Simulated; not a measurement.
# Relaxation around Pb on the K site in KBr

Pb on the K site in KBr, a crystal with space group Fm3̄m: charge state +1, in a supercell of 64 atoms. The atoms were relaxed with LDA.

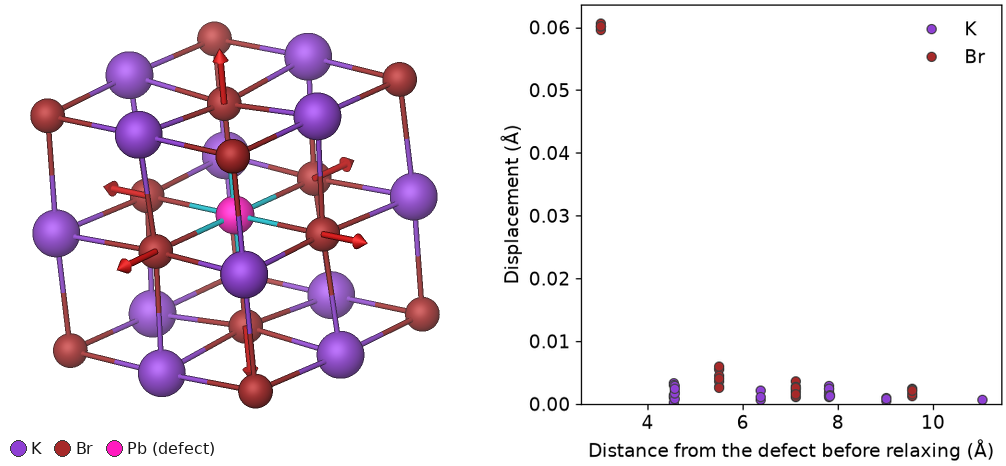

Left: the surroundings of the defect before relaxing, with arrows 25 times as long as the displacements. Right: how far each other atom moves.

The nearest neighbours of the Pb atom are six Br. Their distance from it grows from 3.01 to 3.07 Å on average. The largest displacement of another atom is 0.06 Å; beyond 6.4 Å, half the shortest distance between a defect and its periodic image, no atom moves by more than 0.01 Å.

Measured cost: 1.9 min on 4 threads of Arm Neoverse V2, shared host (relaxation of atoms, from a saved state, LDA, spin-polarised, K31PbBr32, 64 atoms, charge +1, k-mesh 1×1×1, cutoff 420 eV). The earlier runs whose files it reads are not counted.
